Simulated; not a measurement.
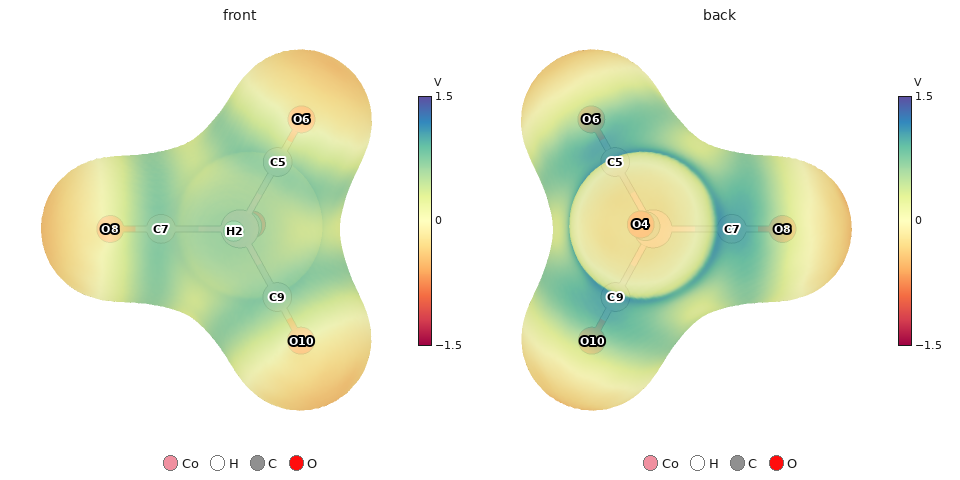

C4HCoO4 (CoH(CO)4). The molecular electrostatic potential painted on the density surface at 0.002 e/bohr³, seen from the front and from behind; the colour scale runs from red (negative) to blue (positive).

Geometry: r2SCAN-D4/def2-SVP.

Theory: RKS PBE0-D4/def2-TZVP.

```tsv
atom	x (Å)	y (Å)	z (Å)
Co	-0.0002	0.0002	0.0671
H	-0.0038	0.0041	1.5408
C	0.0040	-0.0040	-1.7191
O	0.0066	-0.0066	-2.8645
C	1.7494	0.0039	0.3716
O	2.8671	0.0063	0.6315
C	-0.8788	1.5151	0.3615
O	-1.4403	2.4832	0.6149
C	-0.8731	-1.5166	0.3690
O	-1.4310	-2.4856	0.6272
```

Where is the surface potential most negative and most positive?

Answer. The most negative region (about −0.5 V) lies over O6, O8 and O10, the most positive (about +1.1 V) over C3.

The PBE0-D4/def2-TZVP single point behind this (10 atoms in its input) took 8.5 s (wall time) on 4 threads of Arm Neoverse V2. The host was shared, so the time is rough. The program was a development build.
